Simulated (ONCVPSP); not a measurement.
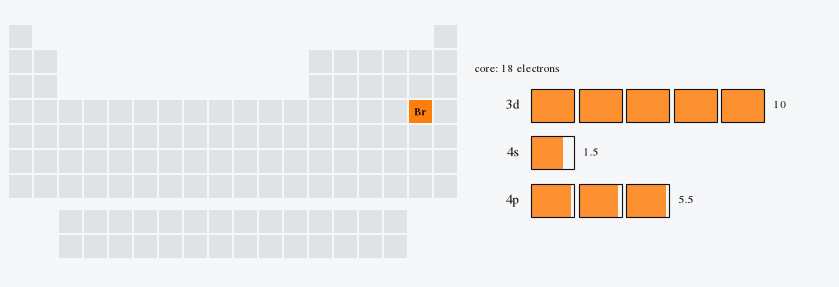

**Figure 1.** Left, the place of bromine in the periodic table; right, the valence shells of the reference configuration: a box for each of the 2l + 1 orbitals, shaded by the share of the shell that is filled, with the electron count at the right.

## Pseudopotential generation for Br

Bromine (Br, Z = 35), core [Ar], reference valence 3d10 4s1.5 4p5.5, valence charge 17. Computed at this level: ONCV potential, PBE, scalar-relativistic, made with ONCVPSP 4.0.1.

Input:
```
# ATOM AND REFERENCE CONFIGURATION
# atsym  z   nc   nv     iexc    psfile
  Br 35.00    5    3        4      upf
#
#   n    l    f
    1    0    2.00
    2    0    2.00
    2    1    6.00
    3    0    2.00
    3    1    6.00
    3    2   10.00
    4    0    1.50
    4    1    5.50
#
# PSEUDOPOTENTIAL AND OPTIMIZATION
# lmax
    2
#
#   l,   rc,      ep,       ncon, nbas, qcut
    0    1.25    0.00    4    8    5.60
    1    1.85    0.00    4    7    4.00
    2    0.85    0.00    3    7   17.90
#
# LOCAL POTENTIAL
# lloc, lpopt,  rc(5),   dvloc0
    4    5    0.80    0.00
#
# VANDERBILT-KLEINMAN-BYLANDER PROJECTORs
# l, nproj, debl
    0    2    2.80
    1    2    1.60
    2    2    3.50
#
# MODEL CORE CHARGE
# icmod, fcfact, rcfact
    3    1.75    1.50
#
# LOG DERIVATIVE ANALYSIS
# epsh1, epsh2, depsh
   -4.00    5.00    0.02
#
# OUTPUT GRID
# rlmax, drl
    6.00    0.01
#
# TEST CONFIGURATIONS
# ncnf
    4
# nvcnf
#   n    l    f
    3
    3    2   10.00
    4    0    2.00
    4    1    5.00
#
    3
    3    2   10.00
    4    0    2.00
    4    1    4.00
#
    3
    3    2   10.00
    4    0    2.00
    4    1    3.00
#
    3
    3    2   10.00
    4    0    2.00
    4    1    1.00
#
```

Hardware: 1 CPU thread, shared host.

Command:
```bash
oncvpsp.x < Br.dat > Br.out
```

Log (extracts):
```
ONCVPSP  (Optimized Norm-Conservinng Vanderbilt PSeudopotential)
scalar-relativistic version 4.0.1

#   n    l    f        energy (Ha)
    1    0    2.00    -4.8946205E+02
    2    0    2.00    -6.3719424E+01
    2    1    6.00    -5.6202483E+01
    3    0    2.00    -8.7785136E+00
    3    1    6.00    -6.4049726E+00
    3    2   10.00    -2.4805538E+00
    4    0    1.50    -7.5468369E-01
    4    1    5.50    -2.9999562E-01

Reference configufation results
  iterations    24
  all-electron total energy (Ha)   -2.60618629D+03

Begin loop to  construct optimized pseudo wave functions
and semi-local pseudopoentials for all angular momenta

   Wellstate for l =  0  n =  6
     eigenvalue =   2.0453
     asymptotic potential =   2.5453
     half-point radius =  3.5734

Calculating optimized projector #   1

 for l=   0

    Fraction of norm inside rc  0.248743
    Optimizing pswf for qcut=   5.60 a_B^-1,  ecut=  15.71 Ha
    Residual kinetic energy error=  5.61D-04 Ha

    Energy error per electron        Cutoff
         Ha          eV             Ha
         0.01000     0.27211        9.37
         0.00100     0.02721       13.45
         0.00010     0.00272       99.58
         0.00001     0.00027      122.38

Calculating optimized projector #   2

 for l=   0

    Fraction of norm inside rc  0.069206
    Optimizing pswf for qcut=   5.60 a_B^-1,  ecut=  15.71 Ha
    Residual kinetic energy error=  3.32D-03 Ha

    Energy error per electron        Cutoff
         Ha          eV             Ha
         0.01000     0.27211       13.11
         0.00100     0.02721       18.43
         0.00010     0.00272       46.77
         0.00001     0.00027      145.78

   Wellstate for l =  1  n =  5
     eigenvalue =   1.3000
     asymptotic potential =   1.8000
     half-point radius =  2.9867

Calculating optimized projector #   1

 for l=   1

    Fraction of norm inside rc  0.450299
    Optimizing pswf for qcut=   4.00 a_B^-1,  ecut=   8.01 Ha
    Residual kinetic energy error=  1.52D-03 Ha

    Energy error per electron        Cutoff
         Ha          eV             Ha
         0.01000     0.27211        3.44
         0.00100     0.02721        9.72
         0.00010     0.00272       37.45
         0.00001     0.00027       44.80

Calculating optimized projector #   2

 for l=   1

    Fraction of norm inside rc  0.228280
    Optimizing pswf for qcut=   4.00 a_B^-1,  ecut=   8.01 Ha
    Residual kinetic energy error=  4.82D-03 Ha

    Energy error per electron        Cutoff
         Ha          eV             Ha
         0.01000     0.27211        5.64
         0.00100     0.02721       11.04
         0.00010     0.00272       32.81
         0.00001     0.00027       43.89

   Wellstate for l =  2  n =  4
     eigenvalue =   1.0194
     asymptotic potential =   1.5194
     half-point radius =  2.1238

Calculating optimized projector #   1

 for l=   2

    Fraction of norm inside rc  0.837989
    Optimizing pswf for qcut=  17.91 a_B^-1,  ecut= 160.46 Ha
    Residual kinetic energy error=  1.03D-05 Ha

    Energy error per electron        Cutoff
         Ha          eV             Ha
         0.01000     0.27211      115.69
         0.00100     0.02721      133.16
         0.00010     0.00272      147.24
         0.00001     0.00027      161.59

Calculating optimized projector #   2

 for l=   2

    Fraction of norm inside rc  0.058839
    Optimizing pswf for qcut=  17.91 a_B^-1,  ecut= 160.46 Ha
    Residual kinetic energy error=  5.43D-06 Ha

    Energy error per electron        Cutoff
         Ha          eV             Ha
         0.01000     0.27211      104.19
         0.00100     0.02721      126.35
         0.00010     0.00272      143.19
         0.00001     0.00027      156.87

Construct Vanderbilt / Kleinmman-Bylander projectors

B matrix Hermiticity error, ll=   0
   1   2   -2.0880E-04

  Orthonormal projector coefficients  1.7259E+01  8.5058E+00

B matrix Hermiticity error, ll=   1
   1   2    1.3671E-04

  Orthonormal projector coefficients  9.1064E+00  9.5132E-01

B matrix Hermiticity error, ll=   2
   1   2    7.5194E-04

  Orthonormal projector coefficients -2.4340E+01 -6.6596E+00

Model core correction analysis
  based on d2Exc/dn_idn_j

d2excae - all-electron derivatives

   -4.103733D-02   -5.926181D-03   -3.314067D-03
   -5.925984D-03   -3.050567D-02   -2.440809D-02
   -3.314034D-03   -2.440830D-02   -2.367435D-02

d2excps - pseudofunction derivatives with no core correction

   -6.441401D-02   -6.193095D-03   -3.564851D-03
   -6.192803D-03   -3.197603D-02   -2.486026D-02
   -3.564872D-03   -2.486073D-02   -2.364726D-02

rms 2nd derivative error    7.812448E-03

rmatch, rhocmatch    0.3533  119.1662

Teter function model core charge with specified parameters

d2excps - pseudofunction derivatives with core correction

   -5.809430D-02   -6.185353D-03   -3.548508D-03
   -6.185062D-03   -3.197194D-02   -2.485801D-02
   -3.548528D-03   -2.485848D-02   -2.364600D-02

rms 2nd derivative error    5.712950E-03

Pseudoatom total energy -150.228746

Diagnostic tests using Vanderbilt-Kleinman-Bylander pseudopotentials
  1 or more projectors used as specified by nproj input data

   l    rcore       rmatch      e in        delta e   norm test  slope test

   0   1.2556230   1.2937465  -0.7546837  -0.0000016   1.0000729   1.0000389
run_diag: lschvkbbe ERROR   2   1   0  60  2.04531631E+00  1.79078468E+00
   0   1.2556230   1.2937465   2.0453163  -0.2545316   0.1011018   0.1205271

   1   1.8523712   1.9086132  -0.2999956  -0.0000019   1.0000363   1.0000513
   1   1.8523712   1.9086132   1.3000044   0.0000001   1.0002227   1.0002227

   2   0.8511195   0.8769613  -2.4805538  -0.0001298   1.0002813   1.0003103
   2   0.8511195   0.8769613   1.0194462   0.0000249   1.0005934   1.0005934

 Testing for bound ghosts
   n   l    E NL Schr. Eq   E Basis Diag.   E Cutoff

       0                       -6.070940    164.85  WARNING - GHOST(-)
   1   0       -0.754685       -0.738360    164.85

   2   1       -0.299998       -0.296048     64.49

   3   2       -2.480684       -2.479549    357.18

 Testing for highly-localized positive-energy ghosts
       l    <radius>/rc     E Basis Diag.   E Cutoff

       1        0.714097        4.108822     64.49  WARNING - GHOST(+)

Test configuration 0

   n   l     f        eae           eps        diff
   1   0  2.0000 -489.46204532
   2   0  2.0000  -63.71942429
   2   1  6.0000  -56.20248300
   3   0  2.0000   -8.77851358
   3   1  6.0000   -6.40497257
   3   2 10.0000   -2.48055383   -2.48068367   -1.30D-04
   4   0  1.5000   -0.75468369   -0.75468527   -1.59D-06
   4   1  5.5000   -0.29999562   -0.29999753   -1.91D-06

    Total energies and differences
      AE_ref= -2.60618629D+03  AE_tst= -2.60618629D+03  dif=  0.00D+00
      PS_ref= -1.50228746D+02  PS_tst= -1.50228746D+02  dif= -1.71D-13
      PSP excitation error=  1.71D-13

Test configuration 1

   n   l     f        eae           eps        diff
   1   0  2.0000 -489.43222259
   2   0  2.0000  -63.69027665
   2   1  6.0000  -56.17347329
   3   0  2.0000   -8.74909825
   3   1  6.0000   -6.37571341
   3   2 10.0000   -2.45184156   -2.45328762   -1.45D-03
   4   0  2.0000   -0.73992800   -0.74015574   -2.28D-04
   4   1  5.0000   -0.28883916   -0.28886110   -2.19D-05

    Total energies and differences
      AE_ref= -2.60618629D+03  AE_tst= -2.60641272D+03  dif= -2.26D-01
      PS_ref= -1.50228746D+02  PS_tst= -1.50455248D+02  dif= -2.27D-01
      PSP excitation error=  6.78D-05

Test configuration 2

   n   l     f        eae           eps        diff
   1   0  2.0000 -489.85009186
   2   0  2.0000  -64.10483209
   2   1  6.0000  -56.58846601
   3   0  2.0000   -9.16127904
   3   1  6.0000   -6.78781641
   3   2 10.0000   -2.86339271   -2.86323364    1.59D-04
   4   0  2.0000   -1.11700682   -1.11729015   -2.83D-04
   4   1  4.0000   -0.64203818   -0.64217735   -1.39D-04

    Total energies and differences
      AE_ref= -2.60618629D+03  AE_tst= -2.60595137D+03  dif=  2.35D-01
      PS_ref= -1.50228746D+02  PS_tst= -1.49993742D+02  dif=  2.35D-01
      PSP excitation error= -8.48D-05

Test configuration 3

   n   l     f        eae           eps        diff
   1   0  2.0000 -490.33541981
   2   0  2.0000  -64.58373501
   2   1  6.0000  -57.06818863
   3   0  2.0000   -9.63552652
   3   1  6.0000   -7.26187731
   3   2 10.0000   -3.33636511   -3.33346568    2.90D-03
   4   0  2.0000   -1.53753508   -1.53789409   -3.59D-04
   4   1  3.0000   -1.03727758   -1.03765433   -3.77D-04

    Total energies and differences
      AE_ref= -2.60618629D+03  AE_tst= -2.60511493D+03  dif=  1.07D+00
      PS_ref= -1.50228746D+02  PS_tst= -1.49156915D+02  dif=  1.07D+00
      PSP excitation error= -4.74D-04

Test configuration 4

   n   l     f        eae           eps        diff
   1   0  2.0000 -491.47606143
   2   0  2.0000  -65.70047427
   2   1  6.0000  -58.18791469
   3   0  2.0000  -10.73464727
   3   1  6.0000   -8.36019078
   3   2 10.0000   -4.43062841   -4.41911592    1.15D-02
   4   0  2.0000   -2.47385794   -2.47407393   -2.16D-04
   4   1  1.0000   -1.92158968   -1.92269019   -1.10D-03

    Total energies and differences
      AE_ref= -2.60618629D+03  AE_tst= -2.60217469D+03  dif=  4.01D+00
      PS_ref= -1.50228746D+02  PS_tst= -1.46214708D+02  dif=  4.01D+00
      PSP excitation error= -2.44D-03
```

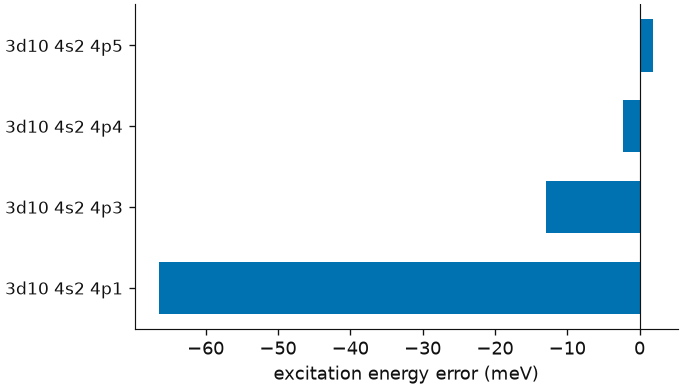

**Figure 2.** Errors, all-electron minus pseudo, of the energies of valence configurations relative to the unpolarised reference 3d10 4s1.5 4p5.5.

- Worst configuration: 3d10 4s2 4p1 (charge +4): the error is -66 meV on an all-electron energy of +109.16 eV relative to the reference, or 0.061 %.
- Errors in meV: 3d10 4s2 4p5: +1.8; 3d10 4s2 4p4: -2.3; 3d10 4s2 4p3: -13; 3d10 4s2 4p1: -66.
- Configurations within 10 meV and within 50 meV: 2 and 3 of 4. The potential isn't sound: its ghost test gives GHOST(-) flagged for s at -165.2 eV; GHOST(+) flagged for p at 111.8 eV.

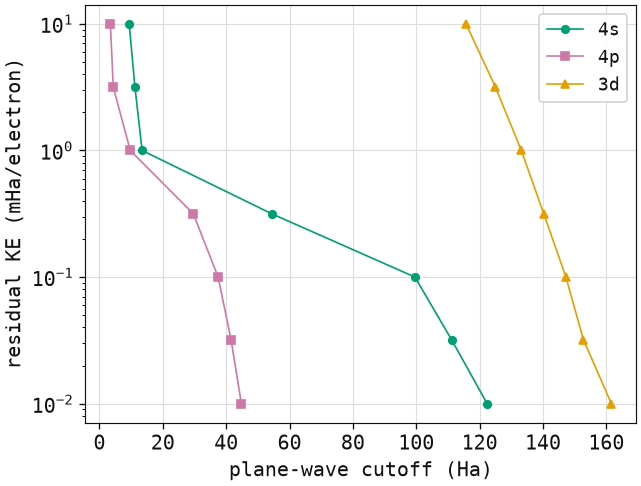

**Figure 3.** Residual kinetic energy of the pseudo-waves (the first of each channel, and further valence shells) beyond the plane-wave cutoff, as the generator prints it.

- Cutoffs for 1 mHa per electron: 3d: 133 Ha; 4s: 13 Ha; 4p: 9.7 Ha.
- Hardest wave at 1 mHa per electron: 3d, with rc = 0.85 bohr and qcut = 17.9 1/bohr. The optimisation minimises, but can't always remove, the kinetic energy above qcut²/2 = 160.2 Ha, and a larger rc would as a rule soften the wave at some cost in transferability.
- Cutoffs for the occupied states: 133 Ha for 1 mHa and 147 Ha for 0.1 mHa per electron. The first is set by 3d.

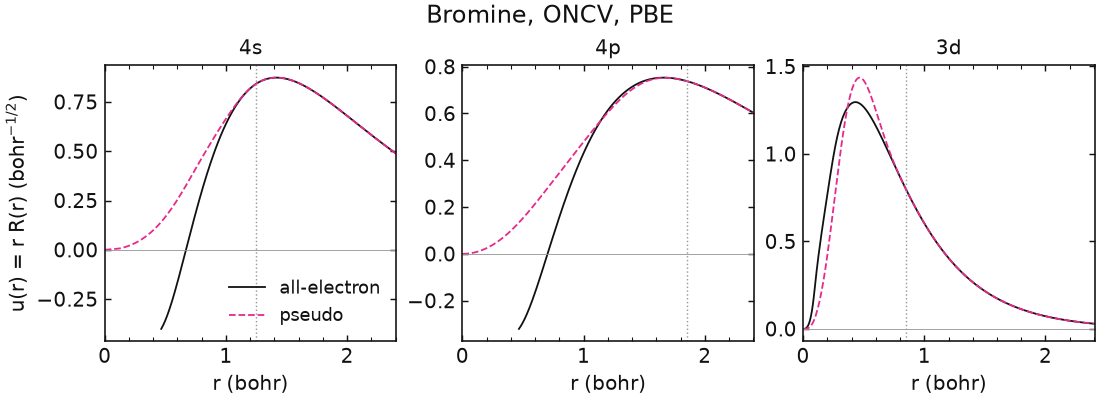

**Figure 4.** Pseudo-waves (dashed) against the all-electron radial functions (solid). Dotted lines mark the matching radii. The innermost oscillations of some all-electron curves aren't drawn. Pseudo-waves: 4s has no node; 4p has no node; 3d has no node.

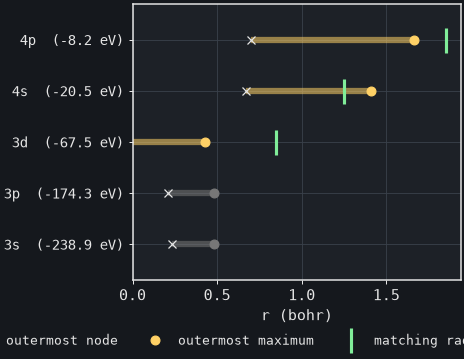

**Figure 5.** Outer shells of the all-electron reference atom: each bar runs from the outermost node (or the nucleus) to the outermost maximum of u(r); the tick is the radius chosen for the pseudo-wave. Shells without a tick have no pseudo-wave of their own. Levels, nodes and maxima are from ld1.x, scalar-relativistic.

- Radii against the shells: 3d: 0.85 bohr, outside the maximum; 4s: 1.25 bohr, between node and maximum; 4p: 1.85 bohr, outside the maximum.

Key numbers:

- outcome: generated, with a ghost state
- cutoffs needed: 133 Ha and 147 Ha (the cutoffs at which the residual kinetic energy of the hardest occupied pseudo-wave falls to 1 and 0.1 mHa per electron)
- ghost test: GHOST(-) flagged for s at -165.2 eV; GHOST(+) flagged for p at 111.8 eV
- largest excitation error: -66 meV (all-electron minus pseudo) for 3d10 4s2 4p1, out of 4 test configurations
- rms error of d²Exc/dni dnj: 7.81 mHa without and 5.71 mHa with the model core
- range over which the phases arctan(r R′/R) at the test radius agree within 0.05 rad (a looser test near the poles than one of phase shifts): s: over the whole range computed; p: up to about 3.4 Ha; d: over the whole range computed; f: not judged, local potential alone
- wall time: 3.8 s

Notes:

The potential has a bound ghost state, so it can't be used as it stands.
